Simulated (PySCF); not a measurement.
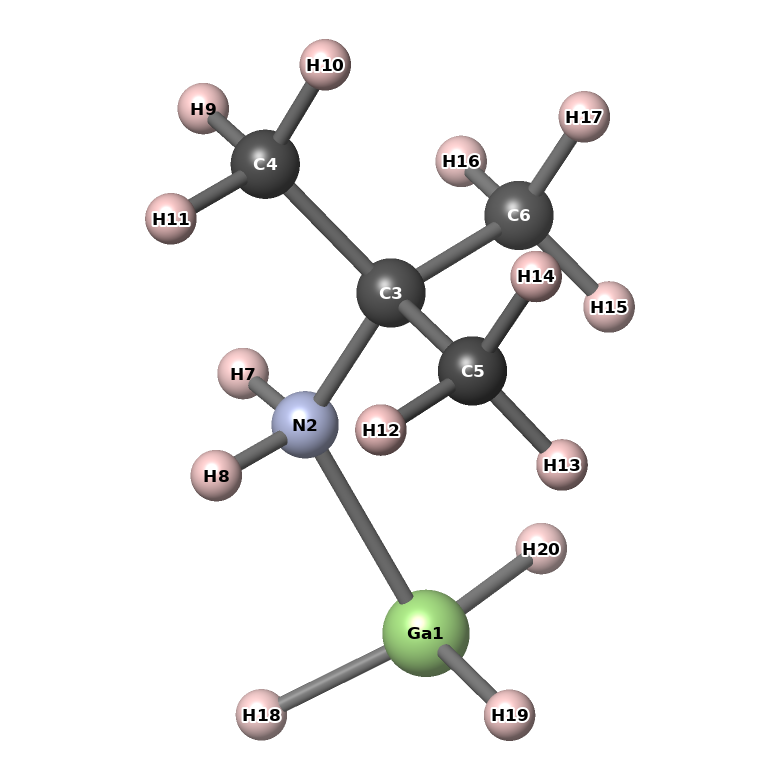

The computed structure is the end point of a PBE0-D3(BJ)/def2-SVP optimisation. No frequency run is at hand to confirm it as a minimum. Properties computed with PBE/pcJ-1 (pcSseg-1 on Ga) indirect spin-spin coupling, non-relativistic, gas phase (PySCF 2.14.0). Isotopes: 13C, 1H, 15N.

Give the spin–spin coupling constants of these pairs, with the number of bonds between them: N2/H8, N2/H7, N2/H20, N2/C6, N2/H18, N2/H19, N2/H17, N2/H13, N2/H9, N2/H16, N2/H15, N2/H10, N2/H11.

```json
{"pair": "N2, H8", "bonds apart": "1", "J (Hz)": "−61.4"}
{"pair": "N2, H7", "bonds apart": "1", "J (Hz)": "−61.3"}
{"pair": "N2, H20", "bonds apart": "2", "J (Hz)": "−2.3"}
{"pair": "N2, C6", "bonds apart": "2", "J (Hz)": "−2.8"}
{"pair": "N2, H18", "bonds apart": "2", "J (Hz)": "−7.8"}
{"pair": "N2, H19", "bonds apart": "2", "J (Hz)": "−2.1"}
{"pair": "N2, H17", "bonds apart": "3", "J (Hz)": "−7.3"}
{"pair": "N2, H13", "bonds apart": "3", "J (Hz)": "−1.1"}
{"pair": "N2, H9", "bonds apart": "3", "J (Hz)": "−0.8"}
{"pair": "N2, H16", "bonds apart": "3", "J (Hz)": "−1.5"}
{"pair": "N2, H15", "bonds apart": "3", "J (Hz)": "−1.2"}
{"pair": "N2, H10", "bonds apart": "3", "J (Hz)": "−3.2"}
{"pair": "N2, H11", "bonds apart": "3", "J (Hz)": "−0.7"}
```

Run time: the PBE/pcJ-1 Ga:pcSseg-1 indirect spin-spin coupling run behind this (20 atoms in its input) needed 3.5 min on one thread of Intel Xeon at 2.5 GHz, with a peak memory of 1.3 GiB. The host was shared, so the time is rough.
